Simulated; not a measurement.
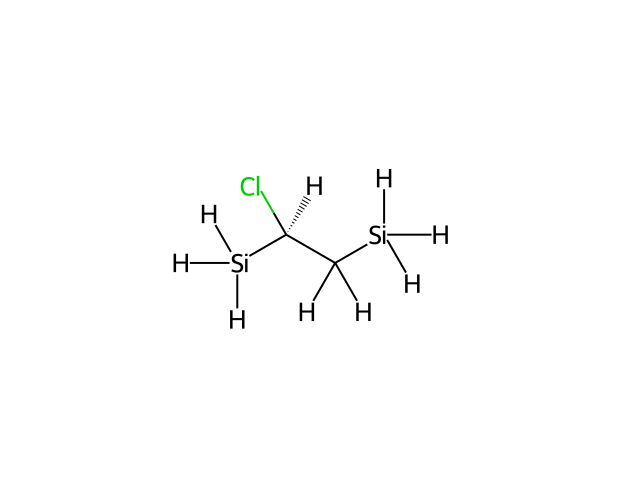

The picture comes from a calculation with the program.

2D structure.

Q: Give its SMILES.

A: [SiH3]C[C@@H]([SiH3])Cl

Q: Give the formula, hydrogens included.

A: C2H9ClSi2.

Q: An optimisation with PBE-D4/def2-SVP gave a structure of which point group?

A: C1.

Run time: the run behind this (14 atoms in its input) needed 11 s of wall time on 2 threads of AMD EPYC 7R13. The host was shared with other jobs. The program was a development build.
